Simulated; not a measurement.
# Geometry relaxation of CF3

System: CF3, multiplicity 2.
Method: r2SCAN/def2-SVP, UKS.

Figures and captions count atoms from 1; the log counts them from 0 in places.

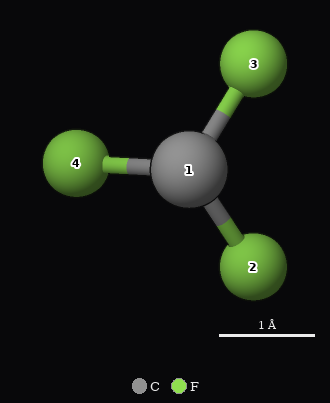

The input geometry (ball-and-stick view, seen on its broad side; atoms are numbered from 1 in the order of the input).

**Summary**

```csv
quantity,value
outcome,converged
total energy,−337.161968 hartree
basis functions,56
largest force,0.011 eV/Å
⟨S²⟩,0.752
SCF solution under orbital rotations,stable
dipole moment,0.26 D
hardware,"8 threads of Arm Neoverse V2, 24 GiB of memory available, shared host"
wall time,2.6 s (CPU time 16 s)
peak memory,0.15 GiB
```

**Input file**
```yaml
crystal:
  periodic: [false, false, false]
  atoms:
    - {symbol: C, position_ang: [-0.955770, 0.025720, 0.641250]}
    - {symbol: F, position_ang: [-1.850240, -0.954150, 0.485310]}
    - {symbol: F, position_ang: [-1.637730, 1.171760, 0.718770]}
    - {symbol: F, position_ang: [-0.325700, -0.164010, 1.795120]}
basis:
  gaussian:
    orbitals: def2-SVP
magnetization:
  spin_polarized: true
  initial_magnetization: 1
hamiltonian:
  xc: r2scan
relax: {}
```

Launched with:
```bash
dft run molecule.yaml --threads 8 --pin off --max-ram 17400MiB --events-out events.jsonl --progress --plain --runs-dir runs
```

**Output**
```
The last accepted step is kept in runs//last_step.txt (removed where the run ends without a failure and the disk answers)
Functional definition: r2SCAN
  name "r2SCAN"
  parameter k0 = 0.174
  parameter k1 = 0.065
  parameter a1 = 4.9479
  exchange = r2scan_x(k0 = k0, k1 = k1, a1 = a1)
  correlation = r2scan_c
602 factors; their error is unknown
mean field evaluation 1: about -9173.2105 eV, gradient 2.2e1 eV
mean field evaluation 2: about -9171.1541 eV, gradient 3.4e1 eV
mean field evaluation 4: about -9174.5884 eV, gradient 6.0e-1 eV
mean field evaluation 8: about -9174.5940 eV, gradient 2.9e-2 eV
mean field evaluation 16: about -9174.5508 eV, gradient 2.0e-5 eV
mean field -9174.55083410 eV, -337.1585244191 hartree, gradient 2.0e-5 eV, S^2 0.752342; 0 other end points of the search recorded, 0 dependent functions left out
the calculation of the forces begins
reference -9174.55083743 eV, -337.1585245418 hartree; 17, 16 occupied and 39, 40 virtual orbitals, 602 factors
relax step   1: F+E_penalty+E_count = -9174.55083410 eV  Δ(F+E_penalty+E_count) = +0.000e0 eV  max|allowed force component| = 1.858e0 eV/Å  Δτ_max = 0.0000 Å  (27 SCF iters, accepted)
these checks for a lower state are left out or cut short: starts, cluster_reference, orbital_swaps, neighbouring_geometries, increment
602 factors; their error is unknown
mean field -9174.63870379 eV, -337.1617535709 hartree, gradient 1.7e-5 eV, S^2 0.752298; 0 other end points of the search recorded, 0 dependent functions left out
the calculation of the forces begins
reference -9174.63870711 eV, -337.1617536929 hartree; 17, 16 occupied and 39, 40 virtual orbitals, 602 factors
relax step   2: F+E_penalty+E_count = -9174.63870379 eV  Δ(F+E_penalty+E_count) = -8.787e-2 eV  max|allowed force component| = 4.176e-1 eV/Å  Δτ_max = 0.0592 Å  (30 SCF iters, accepted)
these checks for a lower state are left out or cut short: starts, cluster_reference, orbital_swaps, neighbouring_geometries, increment
602 factors; their error is unknown
mean field -9174.64356834 eV, -337.1619323398 hartree, gradient 9.2e-6 eV, S^2 0.752274; 0 other end points of the search recorded, 0 dependent functions left out
the calculation of the forces begins
reference -9174.64357167 eV, -337.1619324622 hartree; 17, 16 occupied and 39, 40 virtual orbitals, 602 factors
relax step   3: F+E_penalty+E_count = -9174.64356834 eV  Δ(F+E_penalty+E_count) = -4.865e-3 eV  max|allowed force component| = 1.689e-1 eV/Å  Δτ_max = 0.0057 Å  (32 SCF iters, accepted)
these checks for a lower state are left out or cut short: starts, cluster_reference, orbital_swaps, neighbouring_geometries, increment
602 factors; their error is unknown
mean field evaluation 32: about -9174.6838 eV, gradient 1.0e-3 eV
mean field -9174.64439367 eV, -337.1619626702 hartree, gradient 2.6e-5 eV, S^2 0.752258; 0 other end points of the search recorded, 0 dependent functions left out
the calculation of the forces begins
reference -9174.64439701 eV, -337.1619627929 hartree; 17, 16 occupied and 39, 40 virtual orbitals, 602 factors
relax step   4: F+E_penalty+E_count = -9174.64439367 eV  Δ(F+E_penalty+E_count) = -8.253e-4 eV  max|allowed force component| = 7.971e-2 eV/Å  Δτ_max = 0.0043 Å  (31 SCF iters, accepted)
these checks for a lower state are left out or cut short: starts, cluster_reference, orbital_swaps, neighbouring_geometries, increment
602 factors; their error is unknown
mean field -9174.64452324 eV, -337.1619674317 hartree, gradient 2.2e-5 eV, S^2 0.752260; 0 other end points of the search recorded, 0 dependent functions left out
the calculation of the forces begins
reference -9174.64452658 eV, -337.1619675544 hartree; 17, 16 occupied and 39, 40 virtual orbitals, 602 factors
relax step   5: F+E_penalty+E_count = -9174.64452324 eV  Δ(F+E_penalty+E_count) = -1.296e-4 eV  max|allowed force component| = 8.681e-3 eV/Å  Δτ_max = 0.0017 Å  (23 SCF iters, accepted)
```

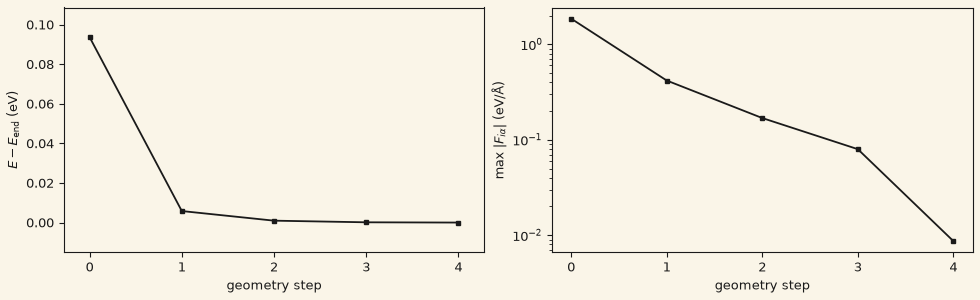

Progress of the relaxation, step by step (the first geometry is step 0 here and step 1 in the log).

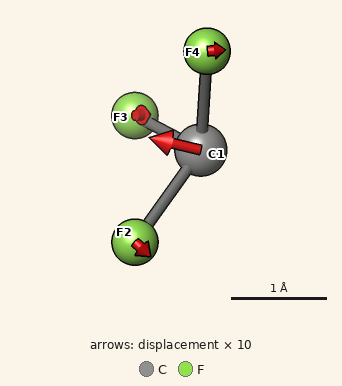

The starting structure with the displacements as red arrows, magnified 10 times (ball-and-stick view, seen at an oblique angle). The two geometries are laid on each other by the best rigid fit. C1 moves most after the best rigid fit: 0.058 Å. Largest moves by element: C 0.058 Å, F 0.025 Å. Among the contacts that change: C1–F2 1.336 → 1.319 Å, C1–F4 1.328 → 1.319 Å. Among the angles that change: F2–C1–F3 107.1° → 111.3°, F2–C1–F4 108.3° → 111.2°. Over 4 geometry steps the energy falls by 0.094 eV. The largest force component goes from 1.9 to 0.0087 eV/Å. (Atoms are counted from 1 in the order of the input.)

```
602 factors; their error is unknown
mean field -9174.64452324 eV, -337.1619674317 hartree, gradient 2.2e-5 eV, S^2 0.752260; 1 other end points of the search recorded, 0 dependent functions left out
the calculation of the forces begins
reference -9174.64452658 eV, -337.1619675544 hartree; 17, 16 occupied and 39, 40 virtual orbitals, 602 factors
Total energy: -9174.64452658 eV, -337.1619675544 hartree
Atom 0 at    -0.998452     0.025607     0.681000 Å, force     0.006758    -0.001561     0.008681 eV/Å
Atom 1 at    -1.839936    -0.967534     0.467528 Å, force    -0.001524     0.007064    -0.000581 eV/Å
Atom 2 at    -1.624620     1.186372     0.704075 Å, force    -0.002845    -0.006387    -0.002071 eV/Å
Atom 3 at    -0.306432    -0.165125     1.787846 Å, force    -0.002390     0.000884    -0.006029 eV/Å
Dipole moment:     0.034146     0.001077    -0.040886 e Å
```

**Trajectory as extended XYZ (Å, eV, eV/Å), 5 frames, from step=1 to step=5**
```
4
Properties=species:S:1:pos:R:3:forces:R:3 step=1 energy=-9174.55083
C    -0.9558    0.0257    0.6412   -1.8585   0.0014   1.6736
F    -1.8502   -0.9542    0.4853    0.7088   0.0806  -0.5293
F    -1.6377    1.1718    0.7188    0.6905  -0.1017  -0.5491
F    -0.3257   -0.1640    1.7951    0.4592   0.0197  -0.5952
4
Properties=species:S:1:pos:R:3:forces:R:3 step=2 energy=-9174.63870
C    -0.9968    0.0251    0.6839   -0.2682   0.0225   0.0326
F    -1.8450   -0.9731    0.4630    0.2932   0.3446   0.1452
F    -1.6284    1.1937    0.7010    0.2166  -0.4176   0.0615
F    -0.2992   -0.1664    1.7926   -0.2416   0.0505  -0.2393
4
Properties=species:S:1:pos:R:3:forces:R:3 step=3 energy=-9174.64357
C    -0.9966    0.0253    0.6820   -0.1582   0.0141   0.0141
F    -1.8423   -0.9691    0.4659    0.1347   0.1373   0.0527
F    -1.6266    1.1887    0.7029    0.1040  -0.1689   0.0191
F    -0.3038   -0.1656    1.7897   -0.0805   0.0175  -0.0859
4
Properties=species:S:1:pos:R:3:forces:R:3 step=4 energy=-9174.64439
C    -0.9985    0.0258    0.6793    0.0403  -0.0124   0.0797
F    -1.8393   -0.9672    0.4684   -0.0291  -0.0193  -0.0288
F    -1.6241    1.1858    0.7049   -0.0240   0.0300  -0.0233
F    -0.3075   -0.1650    1.7878    0.0128   0.0017  -0.0276
4
Properties=species:S:1:pos:R:3:forces:R:3 step=5 energy=-9174.64452
C    -0.9985    0.0256    0.6810    0.0068  -0.0016   0.0087
F    -1.8399   -0.9675    0.4675   -0.0015   0.0071  -0.0006
F    -1.6246    1.1864    0.7041   -0.0028  -0.0064  -0.0021
F    -0.3064   -0.1651    1.7878   -0.0024   0.0009  -0.0060
```

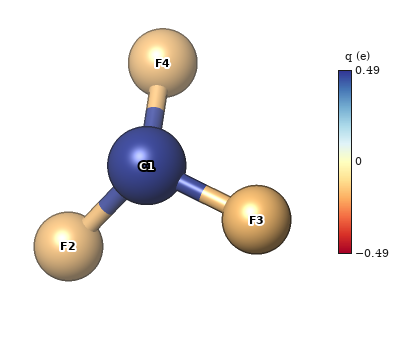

Mulliken charges, as the colour of each atom (ball-and-stick view, seen at a tilt; atoms are numbered from 1 in the order of the input; Mulliken charges depend strongly on the basis). By element: C +0.47 and F −0.16 e.
